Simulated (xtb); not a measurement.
## Run report: C₂H₈BFSi, frequency calculation (part 2 of 2)

The same run, continued: C₂H₈BFSi, SMILES BCC(F)[SiH3]; GFN2-xTB (xtb 6.7.1). The geometry was optimised with GFN2-xTB.

Geometry of the input (Å):
```
B  -1.0684  1.9812  0.4251
C  -0.4059  0.5695  0.6308
C  0.1819  -0.0873  -0.6189
F  1.2154  0.7227  -1.0974
Si 0.9092  -1.8406  -0.3216
H  -1.2286  2.6790  1.3488
H  -1.4331  2.3201  -0.6318
H  -1.1837  -0.0985  1.0167
H  0.3655  0.5947  1.4050
H  -0.5630  -0.0877  -1.4242
H  1.5320  -2.3030  -1.5583
H  -0.2117  -2.7002  0.0673
H  1.8904  -1.7498  0.7585
```

## Output, continued
```
 ---------------------------------------------------------------------------
     #   Z sym  total        # sym  WBO       # sym  WBO       # sym  WBO
 ---------------------------------------------------------------------------
     1   5 b    3.109 --     2 c    1.050     7 h    0.983     6 h    0.981
     2   6 c    3.972 --     1 b    1.050     3 c    1.008     9 h    0.962
                             8 h    0.933
     3   6 c    3.852 --     2 c    1.008    10 h    0.978     4 f    0.920
                             5 si   0.847
     4   9 f    0.979 --     3 c    0.920
     5  14 si   3.579 --    13 h    0.902    11 h    0.901    12 h    0.897
                             3 c    0.847
     6   1 h    0.992 --     1 b    0.981
     7   1 h    0.993 --     1 b    0.983
     8   1 h    0.998 --     2 c    0.933
     9   1 h    0.998 --     2 c    0.962
    10   1 h    1.000 --     3 c    0.978
    11   1 h    0.993 --     5 si   0.901
Molecule has no symmetry elements
It seems to be the C1 point group
    12   1 h    0.991 --     5 si   0.897
    13   1 h    0.994 --     5 si   0.902
 ---------------------------------------------------------------------------

Topologies differ in total number of bonds
Writing topology from bond orders to xtbtopo.mol

molecular dipole:
                 x           y           z       tot (Debye)
 q only:       -0.425      -0.854       0.456
   full:       -0.513      -0.735       0.437       2.535
molecular quadrupole (traceless):
                xx          xy          yy          xz          yz          zz
 q only:       -0.598      -2.471       1.601       1.618       1.809      -1.003
  q+dip:       -0.686      -1.721      -1.262       2.918       2.118       1.948
   full:        0.343      -1.126      -0.559       2.158       1.720       0.215

           -------------------------------------------------
          |               Frequency Printout                |
           -------------------------------------------------
 projected vibrational frequencies (cm⁻¹)
eigval :       -0.00    -0.00    -0.00    -0.00     0.00     0.00
eigval :       81.21   104.62   109.09   177.92   232.15   331.27
eigval :      378.51   530.82   550.54   605.54   704.53   760.83
eigval :      775.95   780.25   836.67   858.53   947.30   964.85
eigval :     1067.69  1137.28  1182.90  1201.50  1276.54  1325.38
eigval :     1429.05  2259.30  2285.67  2305.30  2648.27  2686.48
eigval :     2901.14  2933.33  2970.15
 reduced masses (amu)
   1: 17.42   2: 18.10   3: 11.89   4: 15.70   5: 17.93   6: 17.02   7:  8.23   8:  2.27
   9:  3.02  10: 11.06  11: 14.31  12: 12.37  13: 11.17  14:  4.61  15:  5.70  16:  6.63
  17:  8.96  18:  2.20  19:  2.05  20:  3.78  21:  6.67  22:  6.03  23:  8.86  24:  9.06
  25:  9.01  26:  5.21  27:  3.20  28:  3.53  29:  3.52  30:  4.24  31:  1.85  32:  1.80
  33:  1.86  34:  1.88  35:  1.42  36:  2.15  37:  1.76  38:  1.84  39:  1.63
 IR intensities (km·mol⁻¹)
   1:  0.43   2:  0.21   3:  0.60   4:  0.45   5:  0.23   6:  2.55   7:  0.14   8:  0.20
   9:  2.32  10:  1.14  11:  3.07  12:  3.86  13:  9.06  14: 39.85  15: 73.20  16: 10.40
  17: 11.14  18:192.06  19:147.30  20:395.60  21: 19.78  22:112.29  23:135.43  24: 38.76
  25:  9.14  26:  4.29  27: 25.91  28: 72.13  29: 17.88  30: 17.62  31: 12.36  32:278.03
  33:273.73  34:295.90  35: 98.39  36:124.78  37: 45.30  38: 27.52  39: 28.17
 Raman intensities (Ä⁴*amu⁻¹)
   1:  0.00   2:  0.00   3:  0.00   4:  0.00   5:  0.00   6:  0.00   7:  0.00   8:  0.00
   9:  0.00  10:  0.00  11:  0.00  12:  0.00  13:  0.00  14:  0.00  15:  0.00  16:  0.00
  17:  0.00  18:  0.00  19:  0.00  20:  0.00  21:  0.00  22:  0.00  23:  0.00  24:  0.00
  25:  0.00  26:  0.00  27:  0.00  28:  0.00  29:  0.00  30:  0.00  31:  0.00  32:  0.00
  33:  0.00  34:  0.00  35:  0.00  36:  0.00  37:  0.00  38:  0.00  39:  0.00
 output can be read by thermo (or use thermo option).
 writing <g98.out> molden fake output.
 recommended (thermochemical) frequency scaling factor: 1.0
           -------------------------------------------------
          |             Thermodynamic Functions             |
           -------------------------------------------------

c1  symmetry found (for desy threshold:  0.10E+00) used in thermo

          ...................................................
          :                      SETUP                      :
          :.................................................:
          :  # frequencies                          33      :
          :  # imaginary freq.                       0      :
          :  linear?                             false      :
          :  only rotor calc.                    false      :
          :  symmetry                               c1      :
          :  rotational number                       1      :
          :  scaling factor                  1.0000000      :
          :  rotor cutoff                   50.0000000 cm⁻¹ :
          :  imag. cutoff                  -20.0000000 cm⁻¹ :
          :.................................................:

    mode    ω/cm⁻¹     T·S(HO)/kcal·mol⁻¹    T·S(FR)/kcal·mol⁻¹   T·S(vib)
   ------------------------------------------------------------------------
       1     81.21    -1.15130 ( 87.43%)    -0.91256 ( 12.57%)    -1.12130
       2    104.62    -1.00369 ( 95.04%)    -0.83758 (  4.96%)    -0.99545
       3    109.09    -0.97945 ( 95.77%)    -0.82521 (  4.23%)    -0.97293
       4    177.92    -0.70070 ( 99.38%)    -0.68038 (  0.62%)    -0.70057
       5    232.15    -0.55523 ( 99.79%)    -0.60160 (  0.21%)    -0.55533
   ------------------------------------------------------------------------

   temp. (K)  partition function   enthalpy   heat capacity  entropy
                                   cal/mol     cal/K/mol   cal/K/mol   J/K/mol
 298.15  VIB   108.                 3318.788     22.069     20.288
         ROT  0.160E+06              888.752      2.981     26.793
         INT  0.173E+08             4207.540     25.050     47.081
         TR   0.826E+27             1481.254      4.968     39.385
         TOT                        5688.7942    30.0183    86.4662   361.7748

       T/K    H(0)-H(T)+PV         H(T)/Eh          T*S/Eh         G(T)/Eh
   ------------------------------------------------------------------------
    298.15    0.906567E-02    0.986900E-01    0.410829E-01    0.576071E-01
   ------------------------------------------------------------------------

         :::::::::::::::::::::::::::::::::::::::::::::::::::::
         ::                  THERMODYNAMIC                  ::
         :::::::::::::::::::::::::::::::::::::::::::::::::::::
         :: total free energy         -15.976116019103 Eh   ::
         ::.................................................::
         :: total energy              -16.033723096797 Eh   ::
         :: zero point energy           0.089624308217 Eh   ::
         :: G(RRHO) w/o ZPVE           -0.032017230523 Eh   ::
         :: G(RRHO) contrib.            0.057607077694 Eh   ::
         :::::::::::::::::::::::::::::::::::::::::::::::::::::

           -------------------------------------------------
          | TOTAL ENERGY              -16.033723096797 Eh   |
          | TOTAL ENTHALPY            -15.935033117912 Eh   |
          | TOTAL FREE ENERGY         -15.976116019103 Eh   |
          | GRADIENT NORM               0.000025292768 Eh/α |
          | HOMO-LUMO GAP               3.544371981131 eV   |
           -------------------------------------------------

------------------------------------------------------------------------
------------------------------------------------------------------------
 total:
 *  cpu-time:     0 d,  0 h,  0 min,  0.454 sec
 * ratio c/w:     0.990 speedup
 SCF:
 *  cpu-time:     0 d,  0 h,  0 min,  0.007 sec
 * ratio c/w:     0.965 speedup
 analytical hessian:
 *  cpu-time:     0 d,  0 h,  0 min,  0.435 sec
 * ratio c/w:     0.991 speedup
```

## File vibspectrum
```
$vibrational spectrum
#  mode     symmetry     wave number   IR intensity    selection rules
#                         cm**(-1)      (km*mol⁻¹)        IR
     1                      -0.00         0.00000          -
     2                      -0.00         0.00000          -
     3                      -0.00         0.00000          -
     4                      -0.00         0.00000          -
     5                       0.00         0.00000          -
     6                       0.00         0.00000          -
     7        a             81.21         0.13945         YES
     8        a            104.62         0.19514         YES
     9        a            109.09         2.32015         YES
    10        a            177.92         1.14197         YES
    11        a            232.15         3.06895         YES
    12        a            331.27         3.85634         YES
    13        a            378.51         9.06135         YES
    14        a            530.82        39.85366         YES
    15        a            550.54        73.19800         YES
    16        a            605.54        10.40403         YES
    17        a            704.53        11.13688         YES
    18        a            760.83       192.06408         YES
    19        a            775.95       147.29760         YES
    20        a            780.25       395.59517         YES
    21        a            836.67        19.77726         YES
    22        a            858.53       112.28937         YES
    23        a            947.30       135.42670         YES
    24        a            964.85        38.76004         YES
    25        a           1067.69         9.14168         YES
    26        a           1137.28         4.28850         YES
    27        a           1182.90        25.90730         YES
    28        a           1201.50        72.12892         YES
    29        a           1276.54        17.87849         YES
    30        a           1325.38        17.61620         YES
    31        a           1429.05        12.36378         YES
    32        a           2259.30       278.02983         YES
    33        a           2285.67       273.73263         YES
    34        a           2305.30       295.89896         YES
    35        a           2648.27        98.39077         YES
    36        a           2686.48       124.77800         YES
    37        a           2901.14        45.30366         YES
    38        a           2933.33        27.51577         YES
    39        a           2970.15        28.16515         YES
$end
```

## Standard error
```
normal termination of xtb
```

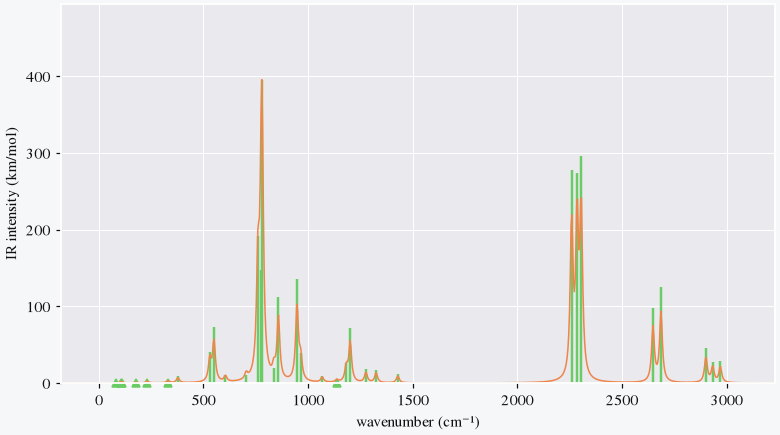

Harmonic infrared spectrum, unscaled: sticks (degenerate modes added up, dark ones marked on the axis) with a Lorentzian envelope of 16 cm⁻¹ full width, scaled to the tallest stick. 33 modes from 81 to 2970 cm⁻¹, none imaginary. The strongest line is at 780 cm⁻¹ (396 km/mol).

## Results in brief

| quantity | value |
| --- | --- |
| outcome | converged |
| electrons treated | 30 |
| total energy | −16.033723 hartree |
| dispersion energy | −0.007154 hartree |
| basis functions | 34 |
| HOMO | −10.60 eV |
| LUMO | −7.06 eV |
| zero-point energy | 0.089624 hartree |
| dipole moment | 2.53 D |
| wavenumbers, lowest and highest | 81 and 2970 cm⁻¹ |
| hardware | 1 thread of Intel Xeon @ 2.70GHz, 189 GiB of memory available, shared host |
| peak memory | 0.071 GiB |

## Notes

Settings noted for this run: method = gfn2-xtb; task = frequencies; x = {"hess_scc_accuracy": 0.05}; geo = {"prev": "A"}.
